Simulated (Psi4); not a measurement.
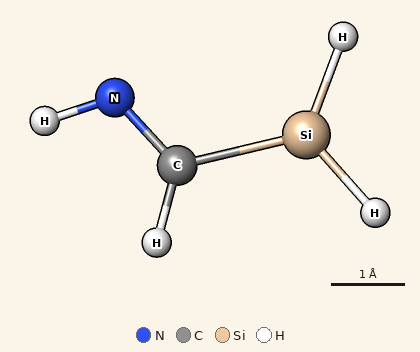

*The structure (ball-and-stick view, seen on its broad side).*

Bond lengths as drawn: C–H 1.10 Å, C–N 1.29 Å, C–Si 1.83 Å, H–N 1.02 Å and H–Si 1.45 Å.

## CH₄NSi: excited-state calculation (part 1 of 3)

System: CH₄NSi, multiplicity 2, SMILES N=C[SiH2].
Method: CIS/6-311+G**, UHF (Psi4 1.11).

The geometry comes from this level: GFN2-xTB.

### Input file (ch4nsi.in)
```
memory 1600 mb

molecule geom {
  0 2
  N
  C 1 r2
  Si 2 r3 1 a3
  H 1 r4 2 a4 3 d4
  H 2 r5 1 a5 4 d5
  H 3 r6 2 a6 5 d6
  H 3 r7 6 a7 2 d7

  r2 = 1.285946
  r3 = 1.828695
  a3 = 119.65598
  r4 = 1.018398
  a4 = 114.55275
  d4 = 179.9096
  r5 = 1.101603
  a5 = 122.97297
  d5 = -0.10621
  r6 = 1.445211
  a6 = 123.05912
  d6 = -179.84356
  r7 = 1.452682
  a7 = 118.33554
  d7 = -179.83833
  units angstrom
  symmetry c1
  no_reorient
  no_com
}

set {
  basis        6-311+G**
  reference    uhf
  scf_type     cd
  tdscf_states 5
  tdscf_tda    true
  guess        modhuckel
  basis_guess  STO-3G
  maxiter      60
}

result, w = energy('td-hf', return_wfn=True)
print_variables()
```

Run on 1 thread of Intel Xeon @ 2.60GHz (Ice Lake), 24 GiB of memory available, shared host.

Run as:
```bash
psi4 -n 1 ch4nsi.in ch4nsi.out
```

### The program's output
```
Psi4 1.11 release

  //>>>>>>>>>>>>>>>>>>>>>>>>>>>>>>>>>>>//
  //      Guess SCF, STO-3G Basis      //
  //<<<<<<<<<<<<<<<<<<<<<<<<<<<<<<<<<<<//

   => Loading Basis Set <=

    Name: STO-3G
    Role: ORBITAL
    Keyword: BASIS

         ---------------------------------------------------------
                           SCF Castup computation
         ---------------------------------------------------------
                                   SCF
                              UHF Reference
                        1 Threads,   1525 MiB Core
         ---------------------------------------------------------

  ==> Geometry <==

    Molecular point group: c1
    Full point group: C1

    Geometry (in Angstrom), charge = 0, multiplicity = 2:

       Center              X                  Y                   Z               Mass
    ------------   -----------------  -----------------  -----------------  -----------------
         N           -0.000038967229     0.811317631265    -1.437788839364    14.003074004430
         C           -0.000038967229     0.811317631265    -0.151842839364    12.000000000000
         SI          -0.000038967229    -0.777840114329     0.752979277212    27.976926534650
         H           -0.001500483401     1.737630007760    -1.860964608431     1.007825032230
         H            0.000216043662     1.735482553095     0.447697235891     1.007825032230
         H            0.002952460262    -2.062252330793     0.090475583576     1.007825032230
         H            0.000419098758    -0.751198774795     2.205416891131     1.007825032230

  Running in c1 symmetry.

  Rotational constants: A =      1.59716  B =      0.19132  C =      0.17086 [cm^-1]
  Rotational constants: A =  47881.62061  B =   5735.71567  C =   5122.13831 [MHz]
  Nuclear repulsion =   91.149023958918832

  Charge       = 0
  Multiplicity = 2
  Electrons    = 31
  Nalpha       = 16
  Nbeta        = 15

  ==> Algorithm <==

  SCF Algorithm Type is CD.
  DIIS enabled.
  MOM disabled.
  Fractional occupation disabled.
  Guess Type is MODHUCKEL.
  Energy threshold   = 1.00e-06
  Density threshold  = 1.00e-06
  Integral threshold = 1.00e-12

  ==> Primary Basis <==

  Basis Set: STO-3G
    Blend: STO-3G
    Number of shells: 15
    Number of basis functions: 23
    Number of Cartesian functions: 23
    Spherical Harmonics?: true
    Max angular momentum: 1

  ==> Integral Setup <==

  ==> CDJK: Cholesky-decomposed J/K Matrices <==

    J tasked:                     Yes
    K tasked:                     Yes
    wK tasked:                     No
    Integrals threads:              1
    Memory [MiB]:                1144
    Algorithm:                   Core
    Integral Cache:              NONE
    Schwarz Cutoff:             1E-12
    Cholesky tolerance:      1.00E-04
    No. Cholesky vectors:          89

  Minimum eigenvalue in the overlap matrix is 2.1551524982E-01.
  Reciprocal condition number of the overlap matrix is 9.9592568109E-02.
    Using symmetric orthogonalization.

  ==> Pre-Iterations <==

   -------------------------------------------------------
    Irrep   Nso     Nmo     Nalpha   Nbeta   Ndocc  Nsocc
   -------------------------------------------------------
     A         23      23      16      15      15       1
   -------------------------------------------------------
    Total      23      23      16      15      15       1
   -------------------------------------------------------

  ==> Iterations <==

                        Total Energy        Delta E     RMS |[F,P]|

   @UHF iter   1:  -373.34039860288357   -3.73340e+02   6.84054e-02 ADIIS/DIIS
   @UHF iter   2:  -378.50265311594330   -5.16225e+00   2.24751e-02 ADIIS/DIIS
   @UHF iter   3:  -378.83451201889295   -3.31859e-01   9.04968e-03 ADIIS/DIIS
   @UHF iter   4:  -378.89472632026684   -6.02143e-02   5.61054e-03 ADIIS/DIIS
   @UHF iter   5:  -378.92493700683696   -3.02107e-02   3.31071e-03 ADIIS/DIIS
   @UHF iter   6:  -378.94482392181510   -1.98869e-02   2.88291e-03 ADIIS/DIIS
   @UHF iter   7:  -378.96765501620314   -2.28311e-02   8.01094e-04 ADIIS/DIIS
   @UHF iter   8:  -378.96826720605480   -6.12190e-04   5.44843e-04 ADIIS/DIIS
   @UHF iter   9:  -378.96871616837575   -4.48962e-04   1.73836e-04 ADIIS/DIIS
   @UHF iter  10:  -378.96873936550514   -2.31971e-05   1.15123e-04 ADIIS/DIIS
   @UHF iter  11:  -378.96875888652721   -1.95210e-05   1.85377e-05 DIIS
   @UHF iter  12:  -378.96875925072015   -3.64193e-07   1.22538e-05 DIIS
   @UHF iter  13:  -378.96875945539239   -2.04672e-07   5.96389e-06 DIIS
   @UHF iter  14:  -378.96875951125918   -5.58668e-08   6.81428e-07 DIIS
  Energy and wave function converged.

  ==> Post-Iterations <==

   @Spin Contamination Metric:   3.187224677E-01
   @S^2 Expected:                7.500000000E-01
   @S^2 Observed:                1.068722468E+00
   @S   Expected:                5.000000000E-01
   @S   Observed:                5.000000000E-01

    Orbital Energies [Eh]
    ---------------------

    Alpha Occupied:

       1A    -67.905979     2A    -15.317762     3A    -11.011123
       4A     -5.909106     5A     -3.951032     6A     -3.930607
       7A     -3.929981     8A     -1.154547     9A     -0.771841
      10A     -0.640447    11A     -0.608529    12A     -0.445410
      13A     -0.438687    14A     -0.421544    15A     -0.326486
      16A     -0.196361

    Alpha Virtual:

      17A      0.352709    18A      0.410126    19A      0.566303
      20A      0.621001    21A      0.683374    22A      0.793226
      23A      0.999735

    Beta Occupied:

       1A    -67.895480     2A    -15.298527     3A    -11.031712
       4A     -5.891171     5A     -3.920384     6A     -3.919678
       7A     -3.900218     8A     -1.109250     9A     -0.775209
      10A     -0.614531    11A     -0.588552    12A     -0.448838
      13A     -0.427210    14A     -0.383207    15A     -0.304500

    Beta Virtual:

      16A      0.276058    17A      0.394046    18A      0.437324
      19A      0.577567    20A      0.634219    21A      0.689192
      22A      0.793830    23A      0.998236

    Final Occupation by Irrep:
              A
    DOCC [    15 ]
    SOCC [     1 ]
    NA   [    16 ]
    NB   [    15 ]

  @UHF Final Energy:  -378.96875951125918

   => Energetics <=

    Nuclear Repulsion Energy =             91.1490239589188320
    One-Electron Energy =                -706.7676623410118282
    Two-Electron Energy =                 236.6498788708337599
    Total Energy =                       -378.9687595112592362

  UHF NO Occupations:
  HONO-2 :   14  A 1.9923423
  HONO-1 :   15  A 1.8424240
  HONO-0 :   16  A 1.0000000
  LUNO+0 :   17  A 0.1575760
  LUNO+1 :   18  A 0.0076577
  LUNO+2 :   19  A 0.0022003
  LUNO+3 :   20  A 0.0016022

Computation Completed

  //>>>>>>>>>>>>>>>>>>>>>>>>>>>>>>>>>>>//
  //                 HF                //
  //<<<<<<<<<<<<<<<<<<<<<<<<<<<<<<<<<<<//

   => Loading Basis Set <=

    Name: 6-311+G**
    Role: ORBITAL
    Keyword: BASIS

         ---------------------------------------------------------
                                   SCF
                              UHF Reference
                        1 Threads,   1525 MiB Core
         ---------------------------------------------------------

  ==> Geometry <==

    Molecular point group: c1
    Full point group: C1

    Geometry (in Angstrom), charge = 0, multiplicity = 2:

       Center              X                  Y                   Z               Mass
    ------------   -----------------  -----------------  -----------------  -----------------
         N           -0.000038967229     0.811317631265    -1.437788839364    14.003074004430
         C           -0.000038967229     0.811317631265    -0.151842839364    12.000000000000
         SI          -0.000038967229    -0.777840114329     0.752979277212    27.976926534650
         H           -0.001500483401     1.737630007760    -1.860964608431     1.007825032230
         H            0.000216043662     1.735482553095     0.447697235891     1.007825032230
         H            0.002952460262    -2.062252330793     0.090475583576     1.007825032230
         H            0.000419098758    -0.751198774795     2.205416891131     1.007825032230

  Running in c1 symmetry.

  Rotational constants: A =      1.59716  B =      0.19132  C =      0.17086 [cm^-1]
  Rotational constants: A =  47881.62061  B =   5735.71567  C =   5122.13831 [MHz]
  Nuclear repulsion =   91.149023958918860

  Charge       = 0
  Multiplicity = 2
  Electrons    = 31
  Nalpha       = 16
  Nbeta        = 15

  ==> Algorithm <==

  SCF Algorithm Type is CD.
  DIIS enabled.
  MOM disabled.
  Fractional occupation disabled.
  Guess Type is MODHUCKEL.
  Energy threshold   = 1.00e-06
  Density threshold  = 1.00e-06
  Integral threshold = 1.00e-12

  ==> Primary Basis <==

  Basis Set: 6-311+G**
    Blend: 6-311+G**
    Number of shells: 50
    Number of basis functions: 98
    Number of Cartesian functions: 101
    Spherical Harmonics?: true
    Max angular momentum: 2

  Computing basis projection from STO-3G to 6-311+G**

  ==> Integral Setup <==

  ==> CDJK: Cholesky-decomposed J/K Matrices <==

    J tasked:                     Yes
    K tasked:                     Yes
    wK tasked:                     No
    Integrals threads:              1
    Memory [MiB]:                1144
    Algorithm:                   Core
    Integral Cache:              NONE
    Schwarz Cutoff:             1E-12
    Cholesky tolerance:      1.00E-04
    No. Cholesky vectors:         390

  Minimum eigenvalue in the overlap matrix is 5.5581909930E-04.
  Reciprocal condition number of the overlap matrix is 7.4333731528E-05.
    Using symmetric orthogonalization.

  ==> Pre-Iterations <==

  SCF Guess: Orbitals guess was supplied from a previous computation.

   -------------------------------------------------------
    Irrep   Nso     Nmo     Nalpha   Nbeta   Ndocc  Nsocc
   -------------------------------------------------------
     A         98      98      16      15      15       1
   -------------------------------------------------------
    Total      98      98      16      15      15       1
   -------------------------------------------------------

  ==> Iterations <==

                        Total Energy        Delta E     RMS |[F,P]|

   @UHF iter   0:  -382.97338871182376   -3.82973e+02   3.28935e-02
   @UHF iter   1:  -383.50927643242579   -5.35888e-01   1.86930e-03 ADIIS/DIIS
   @UHF iter   2:  -383.52831505964730   -1.90386e-02   4.90940e-04 ADIIS/DIIS
   @UHF iter   3:  -383.53128651572013   -2.97146e-03   1.95457e-04 ADIIS/DIIS
   @UHF iter   4:  -383.53196902859270   -6.82513e-04   9.62317e-05 DIIS
   @UHF iter   5:  -383.53221982904262   -2.50800e-04   5.47045e-05 DIIS
   @UHF iter   6:  -383.53233353824317   -1.13709e-04   3.08760e-05 DIIS
   @UHF iter   7:  -383.53237313460022   -3.95964e-05   1.58311e-05 DIIS
   @UHF iter   8:  -383.53238519482915   -1.20602e-05   7.95574e-06 DIIS
   @UHF iter   9:  -383.53238783844949   -2.64362e-06   3.86494e-06 DIIS
   @UHF iter  10:  -383.53238829396474   -4.55515e-07   1.36186e-06 DIIS
   @UHF iter  11:  -383.53238834285855   -4.88938e-08   4.10320e-07 DIIS
  Energy and wave function converged.

  ==> Post-Iterations <==

   @Spin Contamination Metric:   1.979812982E-01
   @S^2 Expected:                7.500000000E-01
   @S^2 Observed:                9.479812982E-01
   @S   Expected:                5.000000000E-01
   @S   Observed:                5.000000000E-01

    Orbital Energies [Eh]
    ---------------------

    Alpha Occupied:

       1A    -68.781265     2A    -15.576034     3A    -11.269916
       4A     -6.132001     5A     -4.247111     6A     -4.236553
       7A     -4.236432     8A     -1.225916     9A     -0.849607
      10A     -0.704187    11A     -0.688752    12A     -0.538514
      13A     -0.509586    14A     -0.502554    15A     -0.418779
      16A     -0.287096

    Alpha Virtual:

      17A      0.053087    18A      0.070266    19A      0.082946
      20A      0.084661    21A      0.099719    22A      0.102414
      23A      0.114109    24A      0.139730    25A      0.181963
      26A      0.193751    27A      0.205996    28A      0.219413
      29A      0.232782    30A      0.245002    31A      0.245244
      32A      0.312606    33A      0.347426    34A      0.369005
      35A      0.378376    36A      0.380391    37A      0.423442
      38A      0.498924    39A      0.536426    40A      0.588292
      41A      0.645802    42A      0.733849    43A      0.743190
      44A      0.743737    45A      0.754706    46A      0.820253
      47A      0.833543    48A      0.868270    49A      0.957932
      50A      0.995038    51A      1.027706    52A      1.057894
      53A      1.109837    54A      1.133147    55A      1.144144
      56A      1.372263    57A      1.396917    58A      1.437437
      59A      1.438166    60A      1.509936    61A      1.614722
      62A      1.664370    63A      1.664955    64A      1.710898
      65A      1.736492    66A      1.771666    67A      1.836591
      68A      1.899291    69A      1.917848    70A      2.085729
      71A      2.114434    72A      2.238030    73A      2.280593
      74A      2.386788    75A      2.521830    76A      2.644918
      77A      2.761655    78A      2.813072    79A      2.852250
      80A      2.924713    81A      2.936920    82A      3.002764
      83A      3.052031    84A      3.218195    85A      3.223361
      86A      3.539694    87A      3.641144    88A      4.012895
      89A      4.315923    90A      4.723590    91A      5.323780
      92A      6.116530    93A     12.168333    94A     12.370304
      95A     12.398948    96A     24.999368    97A     37.011542
      98A    143.910083

    Beta Occupied:

       1A    -68.774936     2A    -15.556536     3A    -11.283369
       4A     -6.124228     5A     -4.231939     6A     -4.231455
       7A     -4.223242     8A     -1.189360     9A     -0.847544
      10A     -0.688584    11A     -0.670300    12A     -0.538378
      13A     -0.506927    14A     -0.443124    15A     -0.403976

    Beta Virtual:

      16A      0.041907    17A      0.056290    18A      0.071822
      19A      0.085664    20A      0.102830    21A      0.104403
      22A      0.117614    23A      0.130223    24A      0.168322
      25A      0.172452    26A      0.198104    27A      0.214519
      28A      0.226650    29A      0.241267    30A      0.248253
      31A      0.287946    32A      0.310118    33A      0.351213
      34A      0.373386    35A      0.382197    36A      0.427522
      37A      0.435383    38A      0.502398    39A      0.543267
      40A      0.584682    41A      0.660545    42A      0.714347
      43A      0.748097    44A      0.756205    45A      0.791626
      46A      0.819808    47A      0.854368    48A      0.867133
      49A      0.973735    50A      0.998314    51A      1.061903
      52A      1.095147    53A      1.122676    54A      1.138510
      55A      1.147198    56A      1.366951    57A      1.414167
      58A      1.449106    59A      1.475937    60A      1.519986
      61A      1.628044    62A      1.658541    63A      1.660471
      64A      1.714351    65A      1.739441    66A      1.770557
      67A      1.832945    68A      1.896962    69A      1.914456
      70A      2.070241    71A      2.104577    72A      2.235328
      73A      2.301067    74A      2.384517    75A      2.519823
      76A      2.681129    77A      2.766566    78A      2.839040
      79A      2.851735    80A      2.921898    81A      2.932911
      82A      3.003808    83A      3.070616    84A      3.193979
      85A      3.232057    86A      3.547563    87A      3.634009
      88A      4.007758    89A      4.377007    90A      4.734600
      91A      5.333649    92A      6.126867    93A     12.188271
      94A     12.374120    95A     12.403048    96A     24.990041
      97A     37.023641    98A    143.914328

    Final Occupation by Irrep:
              A
    DOCC [    15 ]
    SOCC [     1 ]
    NA   [    16 ]
    NB   [    15 ]

  @UHF Final Energy:  -383.53238834285855

   => Energetics <=

    Nuclear Repulsion Energy =             91.1490239589188604
    One-Electron Energy =                -709.4446287635090584
    Two-Electron Energy =                 234.7632164617316448
    Total Energy =                       -383.5323883428585532

  UHF NO Occupations:
  HONO-2 :   14  A 1.9939755
  HONO-1 :   15  A 1.9068791
  HONO-0 :   16  A 1.0000000
  LUNO+0 :   17  A 0.0931209
  LUNO+1 :   18  A 0.0060245
  LUNO+2 :   19  A 0.0012741
  LUNO+3 :   20  A 0.0010645

Computation Completed

Properties will be evaluated at   0.000000,   0.000000,   0.000000 [a0]

Properties computed using the SCF density matrix

 Multipole Moments:

 ------------------------------------------------------------------------------------
     Multipole            Electronic (a.u.)      Nuclear  (a.u.)        Total (a.u.)
```

Time and hardware: the Psi4 run behind this (7 atoms in its input) took 8.4 s on one thread of Intel Xeon at 2.6 GHz (Ice Lake). The machine was shared with other jobs.
